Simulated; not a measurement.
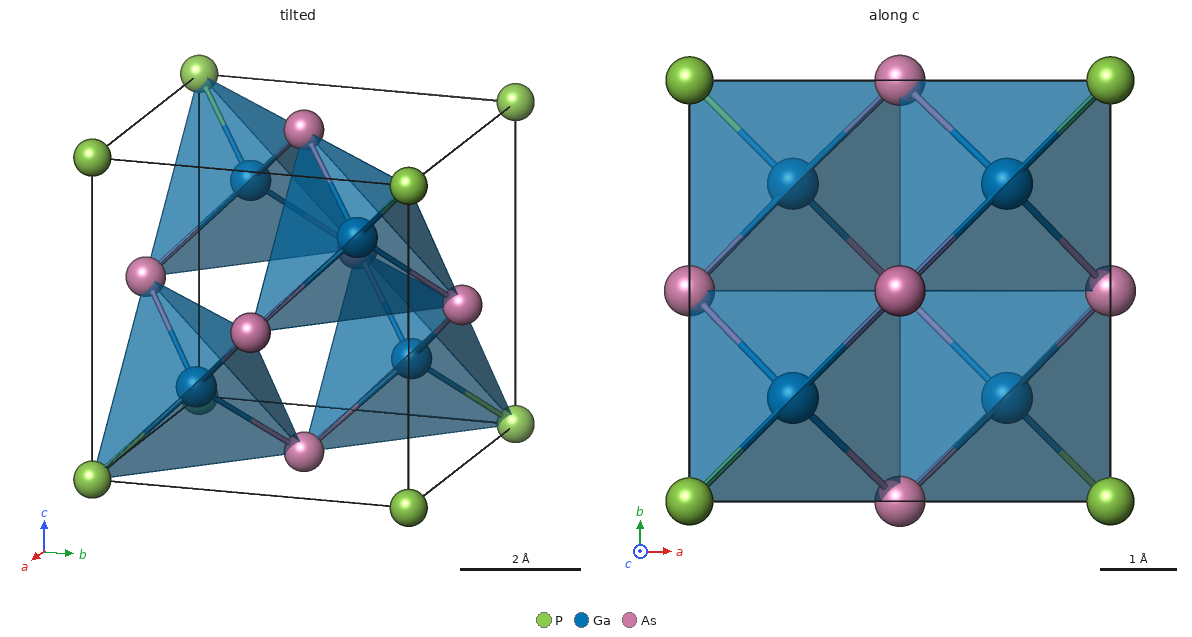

The figure gives a polyhedral picture of the atoms, viewed slightly off an axis and along the c axis. The edges of the conventional unit cell are marked.

Ga4As3P, space group P-43m (No. 215), a = 5.612 Å, b = 5.612 Å, c = 5.612 Å, α = 90.00°, β = 90.00°, γ = 90.00°. The structure was taken from a structure type filled with these elements by a generator (whether the compound takes this form wasn't checked). Earlier steps of the study, as a rule a relaxation of our own, may have changed the cell and positions, so they can lie some per cent off the listed ones. A calculation with the program used it as input.

This one geometry was computed with an electronic-structure code (DFT, plane waves, PAW) at five levels of theory: r2SCAN, PBE with spin-orbit coupling, HSE06, PBE and PBE0. It was relaxed beforehand with r2SCAN.

Q: Which level gives the highest pressure at this volume, and what does that say about its equilibrium volume?

A: Highest: PBE with spin-orbit coupling (2.7 GPa) and PBE (2.7 GPa), which points to the largest equilibrium volume. Lowest, with the smallest volume: r2SCAN (0.0 GPa) and PBE0 (0.4 GPa). Levels within 0.5 GPa of each other can't be told apart.

Q: How does the band gap change with the level of theory?

A: PBE with spin-orbit coupling: a gap of 0.69 eV, direct; PBE: a gap of 0.78 eV, direct; r2SCAN: a gap of 1.28 eV, direct; HSE06: a gap of 1.68 eV, direct; PBE0: a gap of 2.26 eV, direct.

Q: Collect the results in a table.

A:
| level | cutoff (eV) | k-mesh of the run's cell | gap (eV) | pressure (GPa) |
| --- | --- | --- | --- | --- |
| r2SCAN | 500 | 4×4×4 | 1.28 | 0.0 |
| PBE with spin-orbit coupling | 420 | 4×4×4 | 0.69 | 2.7 |
| HSE06 | 420 | 4×4×4 | 1.68 | 0.6 |
| PBE | 420 | 4×4×4 | 0.78 | 2.7 |
| PBE0 | 420 | 4×4×4 | 2.26 | 0.4 |

Gaps are taken on the k-mesh, the band path or extra points of each run.

Cost: 5 timed runs behind this (inputs of 8 atoms) took 8 s to 2.8 min of wall time each (median 46 s), on 4 threads of Arm Neoverse V1. For example: r2SCAN single point, 8 s; PBE band structure, 11 s; HSE06 single point, 2.6 min; PBE0 single point, 2.8 min. Launch command: `dft run input.yaml --threads 4 --pin off --max-ram 6451MiB --backend cpu --events-out ev --progress --plain --runs-dir out`. This isn't a like-for-like benchmark. The hosts were shared, and the program was a development build.
